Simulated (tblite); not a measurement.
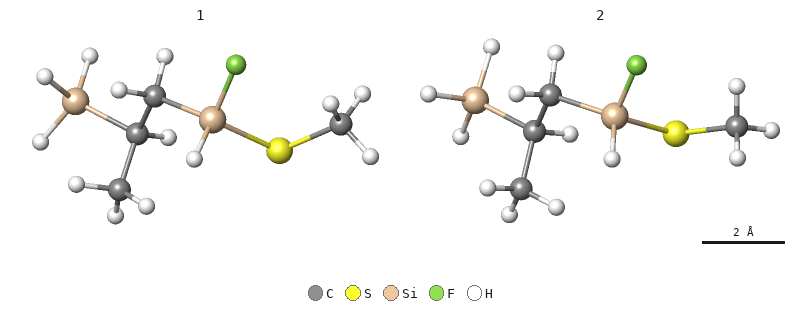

Two geometries of C4H13FSSi2, drawn at one scale. One is the start of a relaxation, the other its converged end. The picture is a ball-and-stick view, seen at a tilt.

These are results of tblite, GFN2-xTB geometry optimisation, gas phase, not measurements. 

### Which geometry has the lower energy?

Structure 2 is the relaxed one. The largest moves after the best rigid fit, 0.93 Å, are those of H atoms. Largest moves by element: H 0.93 Å, S 0.52 Å, C 0.19 Å, Si 0.15 Å, F 0.06 Å. Near-neighbour distances that change, for instance: F–Si 1.689 → 1.622 Å, C–Si 1.867 → 1.911 Å, C–Si 1.849 → 1.890 Å, C–H 1.128 → 1.089 Å. Bond angles that change, for instance: C–Si–H 110.8° → 119.2°, H–C–H 114.2° → 108.0°, C–S–Si 105.7° → 99.7°. Groups turn about C–S by about 65°, C–C by about 25°, S–Si by about 25°. The energy falls by 58.7 kJ/mol in 160 geometry steps. The run took 5.2 s on 1 thread of Intel(R) Xeon(R) Processor @ 2.50GHz (shared host).
